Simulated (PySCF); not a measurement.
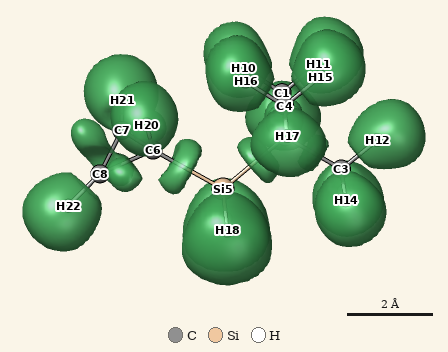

Figure. C₇H₁₄Si (SMILES CC(C)(C)[SiH2]C1C=C1). Isosurface of the ELF at 0.8 (green), seen at a tilt. Only the valence region is drawn (cores and ρ < 0.01 e/Å³ removed).

Geometry: GFN2-xTB.

Theory: PBE0/pcSseg-1, SCF density, gas phase, non-relativistic in PySCF.

The calculation's input:

```
{"job": {"kind": "nmr", "xc": "PBE0", "basis": "pcSseg-1"}, "charge": 0, "multiplicity": 1}
C     -0.907340    -0.661393     1.315898
C     -0.983365     0.246901     0.087759
C     -2.347327     0.062014    -0.576287
C     -0.850235     1.701245     0.540890
Si     0.406448    -0.198466    -1.158922
C      2.105479    -0.016971    -0.357354
C      2.801875    -1.188642     0.301841
C      3.288651    -0.826907    -0.839766
H     -1.002374    -1.707126     1.029483
H      0.040212    -0.532121     1.834666
H     -1.710896    -0.427556     2.015083
H     -3.149564     0.304743     0.121005
H     -2.481476    -0.966323    -0.905295
H     -2.445025     0.710487    -1.444123
H     -1.647239     1.957875     1.239324
H      0.101816     1.867255     1.040727
H     -0.913796     2.378767    -0.308340
H      0.307502     0.691951    -2.324744
H      0.238988    -1.592128    -1.592768
H      2.341565     0.968609     0.049657
H      2.802646    -1.819196     1.156090
H      3.993045    -0.933635    -1.626457
```

Launched as:

```sh
OMP_NUM_THREADS=1 python probes_run.py task.json out
```

> Where are the electrons localised?

The surface consists of six regions between bonded C–C atoms (shared pairs), two regions between bonded C–Si atoms (shared pairs) and 14 regions around hydrogen nuclei. Along the contacts the grid gives the following. C–C (1.29 Å): the ELF peaks at about 0.85 between the atoms; a multiple bond. C–Si (1.89 Å): the ELF peaks at about 0.95 between the atoms (a covalent bond).

Run time: the PBE0/pcSseg-1 NMR shielding run behind this (22 atoms in its input) took 51 s of wall time on one thread of Arm Neoverse V2, with a peak memory of 1 GiB. The host was shared, so the time is rough.
